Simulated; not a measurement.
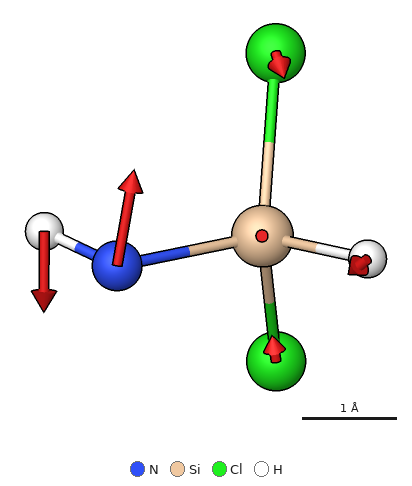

A relaxation of SiNH₂Cl₂ (multiplicity 2). The starting structure is drawn; red arrows show the displacements, magnified 10 times. The two geometries are superimposed by the best rigid fit.

The picture is a ball-and-stick view, seen at a tilt.

The start comes from PBE-D4/def2-SVP.

Method: UKS PBE0-D4/def2-TZVP.

Input
```yaml
crystal:
  periodic: [false, false, false]
  atoms:
    - {symbol: N, position_ang: [1.439414, -0.115025, -0.173244]}
    - {symbol: Si, position_ang: [-0.235024, 0.039148, 0.329174]}
    - {symbol: Cl, position_ang: [-0.914209, 1.822467, -0.493599]}
    - {symbol: Cl, position_ang: [-1.396560, -1.548617, -0.341460]}
    - {symbol: H, position_ang: [1.502636, -0.375776, -1.177485]}
    - {symbol: H, position_ang: [-0.354058, 0.113903, 1.810315]}
basis:
  gaussian: {orbitals: def2-TZVP}
magnetization: {spin_polarized: true, initial_magnetization: 1}
hamiltonian: {xc: pbe0, dispersion: d4}
relax: {f_tol: 0.005, max_steps: 150}
```

What did the optimiser do to the structure, and how much energy did it gain?

After 6 geometry steps the energy has fallen by 0.041 eV. The largest force component goes from 0.58 to 0.0016 eV/Å. N1 moves most after the best rigid fit: 0.11 Å. By element the largest moves are N 0.11 Å, H 0.09 Å, Cl 0.04 Å, Si 0.01 Å. Some distances before and after: Si2–Cl3 2.078 → 2.043 Å, N1–Si2 1.755 → 1.734 Å, Si2–H6 1.488 → 1.469 Å, N1–H5 1.039 → 1.023 Å. Bond angles that change, for instance: N1–Si2–Cl3 105.9° → 109.1°, N1–Si2–Cl4 111.9° → 109.2°, Si2–N1–H5 110.9° → 113.3°.

Time and hardware: the PBE0-D4/def2-TZVP relaxation behind this (6 atoms in its input) took 45 s on 4 threads (processor not recorded). The program was a development build.
